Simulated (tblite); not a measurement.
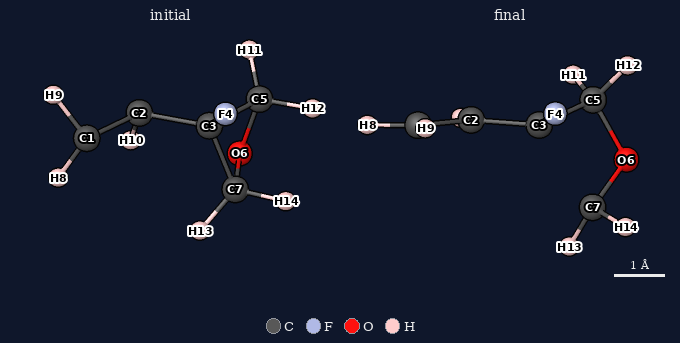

The structure of C₅H₇FO (charge −1, multiplicity 2) before (left) and after (right) a relaxation, at one scale.

The picture is a ball-and-stick view, seen at a tilt.

Level of theory: GFN2-xTB geometry optimisation, gas phase (tblite 0.8.0). 

**Summarise the run.**

After 80 geometry steps the energy has fallen by 1.873 eV. H8 moves most after the best rigid fit: 1.22 Å. Largest moves by element: H 1.22 Å, O 1.02 Å, C 0.50 Å, F 0.24 Å. Among the contacts that change: C3–C7 1.511 → 2.022 Å, C1–C2 1.515 → 1.376 Å, C2–C3 1.491 → 1.405 Å, C2–H10 1.140 → 1.086 Å. Bonds break, among them: C3–C7 (1.51 → 2.02 Å). Bond angles that change, for instance: C3–C5–O6 85.8° → 102.3°, C5–O6–C7 85.8° → 100.9°, C2–C1–H9 106.9° → 121.4°. Among other motions, groups turn about C3–C5 by about 50°, O6–C7 by about 35°, C5–O6 by about 30°.

Timing: the GFN2-xTB geometry optimisation behind this (14 atoms in its input) took 0.31 s of wall time on one thread of Arm Neoverse V2, with a peak memory of 0.18 GiB. The host was shared, so the time is rough.
